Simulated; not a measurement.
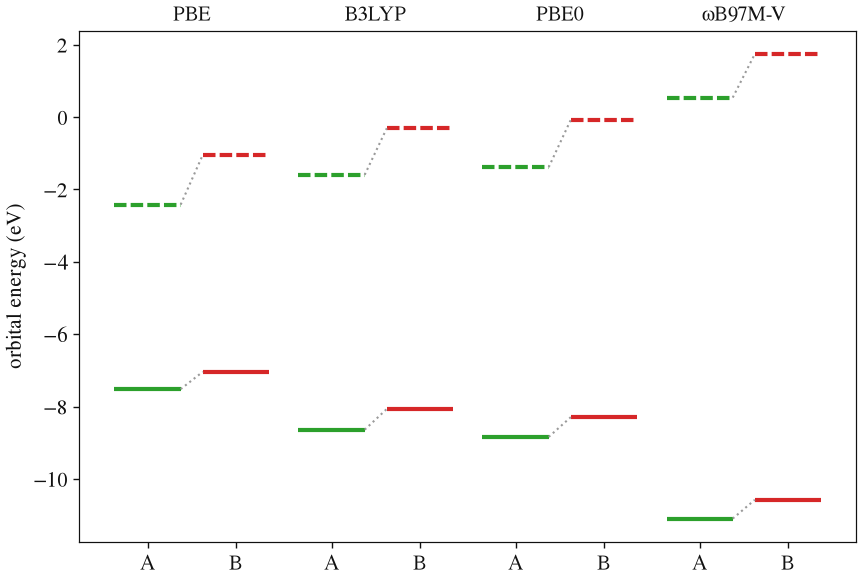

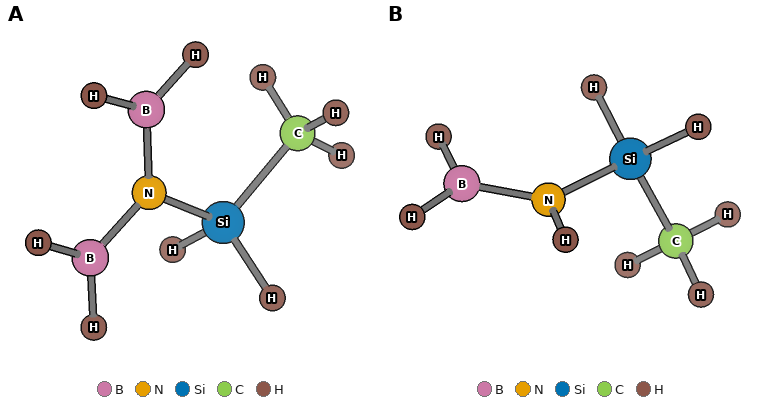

One change: A, CH₉B₂NSi (SMILES BN(B)[SiH2]C), becomes B, CH₈BNSi (SMILES BN[SiH2]C). BH₂ on N is replaced by H. HOMO (solid) and LUMO (dashed) computed in def2-TZVPP at PBE0-D4/def2-TZVP geometries, both minima by their frequencies, gas phase. Empty levels above zero depend strongly on the basis.

What does the change do to HOMO and LUMO?

PBE: the HOMO rises by 0.48 eV, the LUMO rises by 1.37 eV, and the separation goes from 5.10 to 5.99 eV. B3LYP: the HOMO rises by 0.57 eV, the LUMO rises by 1.29 eV, and the separation goes from 7.04 to 7.76 eV. PBE0: the HOMO rises by 0.55 eV, the LUMO rises by 1.31 eV, and the separation goes from 7.45 to 8.22 eV. ωB97M-V: the HOMO rises by 0.52 eV, the LUMO rises by 1.20 eV, and the separation goes from 11.63 to 12.32 eV.

Do the functionals agree on the effect?

They agree on the direction for both levels; the HOMO shift lies between 0.48 and 0.57 eV and the LUMO shift between 1.20 and 1.37 eV, while the separations themselves differ by up to 6.5 eV between functionals.

Known limits of this run: one conformer of each flexible molecule.
